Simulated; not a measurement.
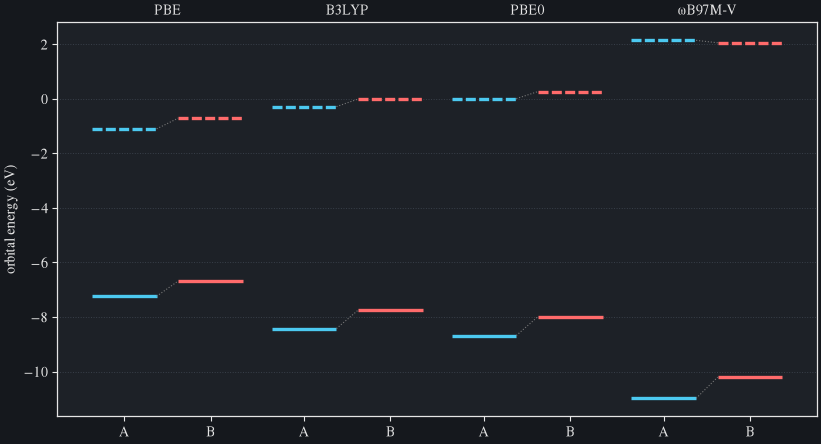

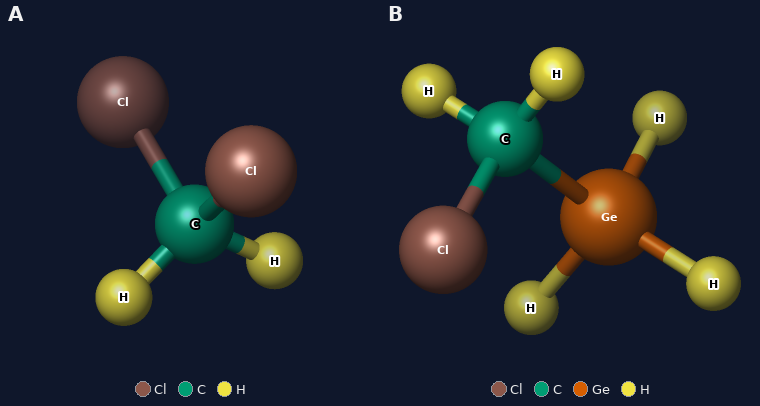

One change: A, CH₂Cl₂ (SMILES ClCCl), becomes B, CH₅ClGe (SMILES Cl[CH2][GeH3]). Cl on C is replaced by GeH₃. HOMO (solid) and LUMO (dashed) computed in def2-TZVPP at PBE0-D4/def2-TZVP geometries, both minima by their frequencies, gas phase. Empty levels above zero depend strongly on the basis.

What does the change do to HOMO and LUMO?

PBE: the HOMO rises by 0.56 eV, the LUMO rises by 0.39 eV, and the separation goes from 6.14 to 5.97 eV. B3LYP: the HOMO rises by 0.67 eV, the LUMO rises by 0.28 eV, and the separation goes from 8.14 to 7.74 eV. PBE0: the HOMO rises by 0.69 eV, the LUMO rises by 0.26 eV, and the separation goes from 8.69 to 8.25 eV. ωB97M-V: the HOMO rises by 0.78 eV, the LUMO falls by 0.09 eV, and the separation goes from 13.12 to 12.26 eV.

Do the functionals agree on the effect?

Not on every direction; the HOMO shift lies between 0.56 and 0.78 eV and the LUMO shift between −0.09 and 0.39 eV, while the separations themselves differ by up to 7.0 eV between functionals.
